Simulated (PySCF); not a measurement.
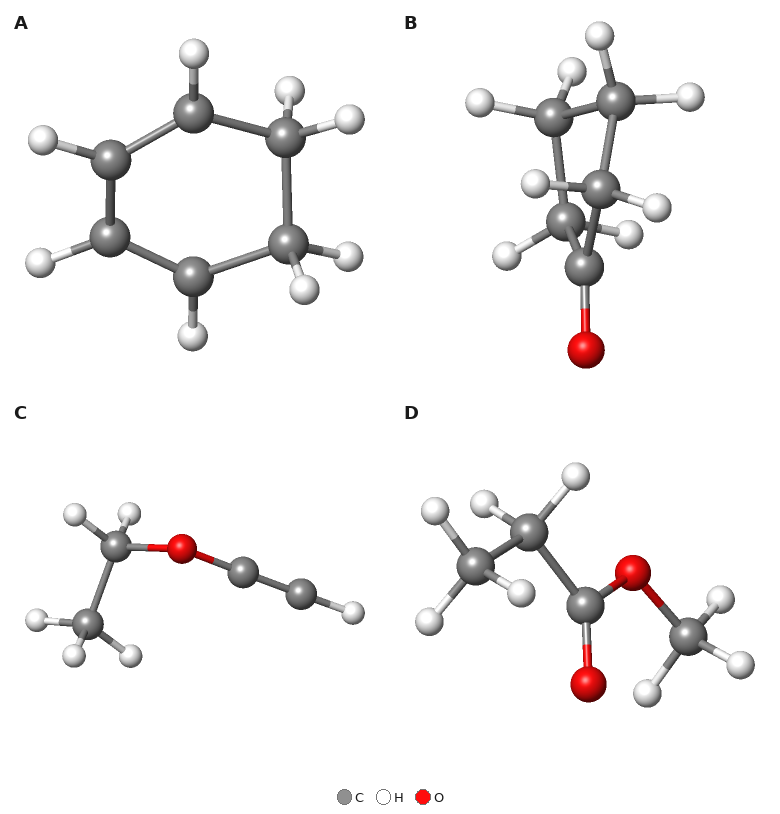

(Drawn from a calculation with PySCF.)

```xyz
14
charge 0, multiplicity 1
O    -0.3399    2.4983   -0.3921
C    -0.1766    1.3237   -0.1962
C     0.9975    0.4892   -0.6966
C     0.8658   -0.8500    0.0239
C    -0.6461   -1.0038    0.2367
C    -1.1054    0.4071    0.5895
H     0.8613    0.3743   -1.7869
H     1.9470    1.0234   -0.5518
H     1.3736   -0.8004    1.0029
H     1.3099   -1.6910   -0.5279
H    -1.1209   -1.3259   -0.7062
H    -0.9011   -1.7539    0.9990
H    -2.1602    0.6421    0.3904
H    -0.9244    0.6230    1.6586
```

Which panel shows the molecule in this file?

B. The file holds C5H8O, `O=C1CCCC1`.

Run times: 4 timed runs behind this (inputs of 11 to 14 atoms) needed 24 to 40 s of wall time each, on one thread of Arm Neoverse N1 or Arm Neoverse V1. The hosts were shared, so the times are rough.
